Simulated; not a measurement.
# Vibrational modes of TiO₂

TiO₂ in the trigonal space group P3̄m1, with a = 2.974 Å and c = 4.760 Å. The arrows show how the atoms move in three of the vibrations at the zone centre; half a period later all arrows turn round. Modes computed with r²SCAN by linear response (a plane-wave cutoff of 500 eV and 9 × 9 × 4 k-points), at the computed lattice constants.

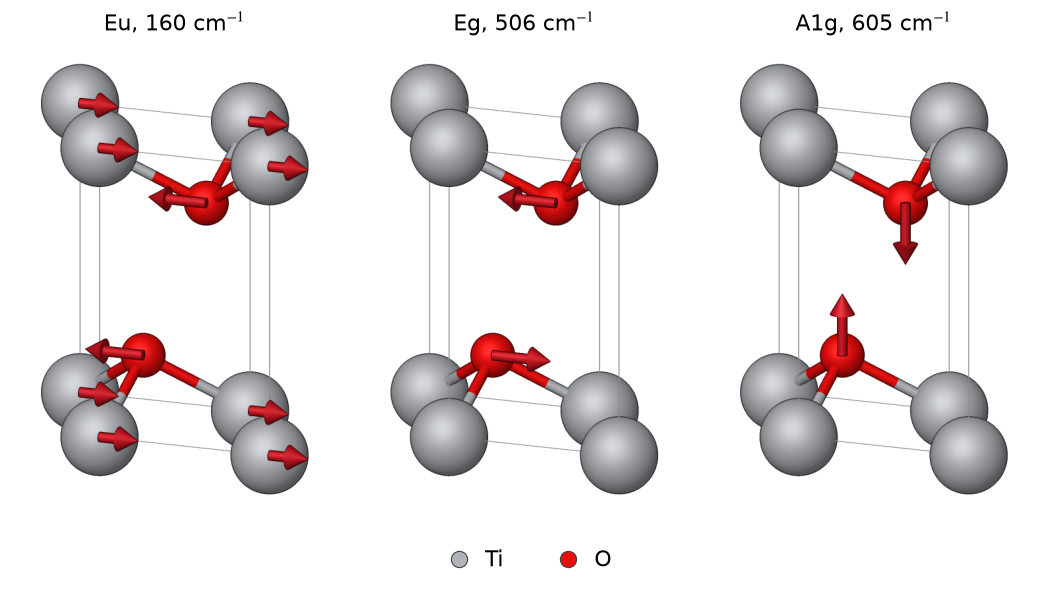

The Eu mode at 160 cm⁻¹ is twofold, so the motion can also point elsewhere; in it O has 60 % of the kinetic energy. It absorbs infrared light. The Eg mode at 506 cm⁻¹ is twofold, so the motion can also point elsewhere; in it only O atoms move. It absorbs no infrared light. The A1g mode at 605 cm⁻¹: only O atoms move. It absorbs no infrared light. The electric field that a polar vibration sets up near the zone centre splits off a longitudinal mode at a higher frequency, which isn't drawn here.

Away from the zone centre this structure has imaginary frequencies with r²SCAN, so it isn't stable at this level.

This is a hypothetical crystal: its structure was drawn up for calculations, not measured.

The run (DFPT phonons, r2SCAN, TiO2, 3 atoms, k-mesh 9×9×4, cutoff 500 eV) took 57 s on 4 threads of Arm Neoverse V2, shared host.
